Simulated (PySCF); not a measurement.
C$_{7}$H$_{9}$OPS (SMILES COc1scpc1C1CC1)

The calculation's input:

```
{"job": {"kind": "nmr", "xc": "PBE0", "basis": "pcSseg-1"}, "charge": 0, "multiplicity": 1}
C      2.632619    -1.803349     0.053328
O      1.295192    -1.367415     0.042648
C      1.078503    -0.034961    -0.027665
S      2.407962     1.080555    -0.114957
C      1.409052     2.475557    -0.173819
P     -0.277184     2.274359    -0.133265
C     -0.177992     0.502053    -0.034453
C     -1.379578    -0.353086     0.042294
C     -2.624477     0.056728    -0.694625
C     -2.583778     0.142007     0.794670
H      2.594912    -2.888682     0.122311
H      3.152531    -1.509627    -0.864784
H      3.174658    -1.397309     0.914013
H      1.918037     3.420363    -0.234663
H     -1.150061    -1.409821     0.095589
H     -3.223380    -0.714451    -1.155024
H     -2.586173     0.981059    -1.253633
H     -2.516595     1.124047     1.241581
H     -3.154052    -0.568776     1.372992
```

Launched as:

```sh
OMP_NUM_THREADS=1 python probes_run.py task.json out
```

Geometry: GFN2-xTB.

Method: PySCF, PBE0/pcSseg-1, SCF density, gas phase, non-relativistic.

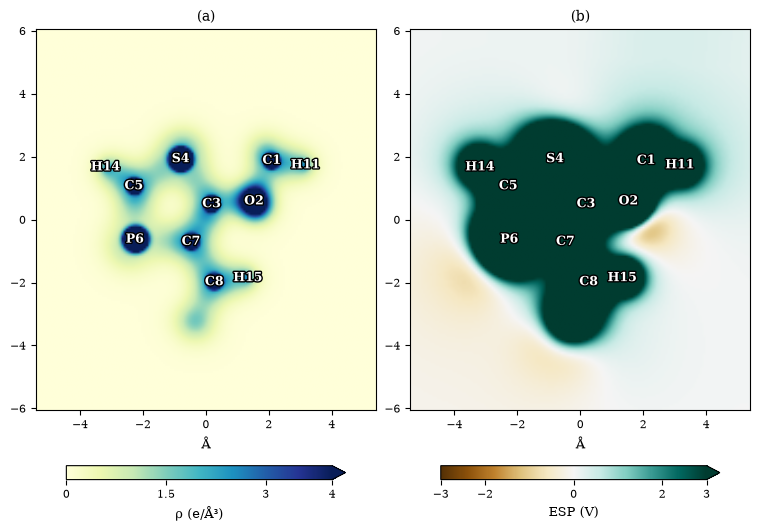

Figure 1. (a) total electron density; (b) molecular electrostatic potential on the plane of atoms S4, C5 and H14.

Describe what can be read from this map.

Answer. The plane passes through C, O, S, P and H nuclei.
C–O (1.35 Å): ρ at the midpoint is about 2.3 e/Å³, with its minimum of 2 e/Å³ about 0.5 Å from C.
C–C (1.37 Å): the density is about 2.1 e/Å³ at the midpoint.
C–P (1.70 Å): ρ is about 1.3 e/Å³ halfway.
C–S (1.72 Å): ρ is about 1.4 e/Å³ halfway.
C–H (1.07 Å): the density is about 2 e/Å³ at the midpoint.
In this plane, outside the dense part of the molecule, the potential is most negative (−1.1 V) near O2.

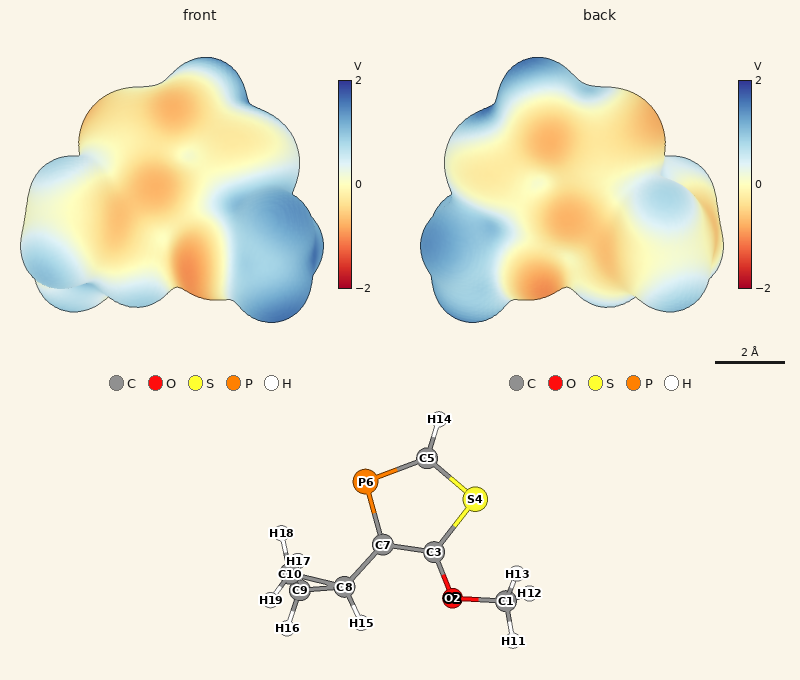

Figure 2. The molecular electrostatic potential painted on the density surface at 0.004 e/bohr³, seen from the front and from behind; red is negative and blue positive. The bare structure is drawn below in the same view.

Where is the surface potential most negative and most positive?

Answer. The most negative region (about −0.9 V) lies over O2, the most positive (about +1.5 V) over C1, S4, H11 and H14.

Run time: the PBE0/pcSseg-1 NMR shielding run behind this (19 atoms in its input) took 58 s (wall time) on one thread of Arm Neoverse V1, with a peak memory of 1 GiB. The host was shared with other jobs.
